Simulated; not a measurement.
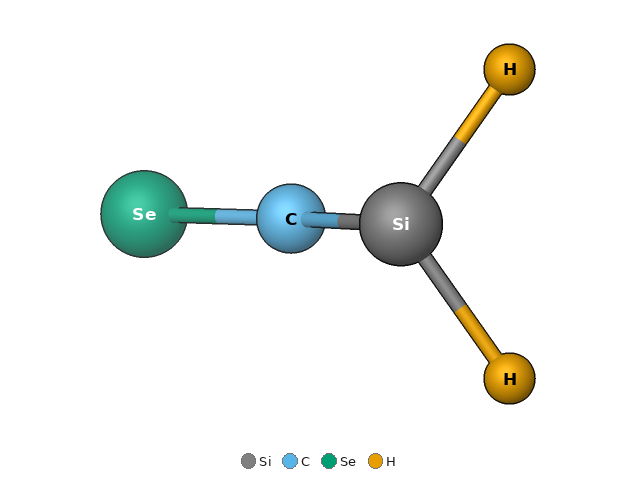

Computed geometry: PBE-D4/def2-SVP optimisation. No frequency run is at hand to confirm it as a minimum. Method: RKS PBE-D4/def2-SVP.

Computed properties:

The species is CH₂SeSi.
- dipole moment: 0.91 D

The run behind this (5 atoms in its input) took 2.8 s on 2 threads of AMD EPYC 9R45. The host was shared with other jobs. The program was a development build.
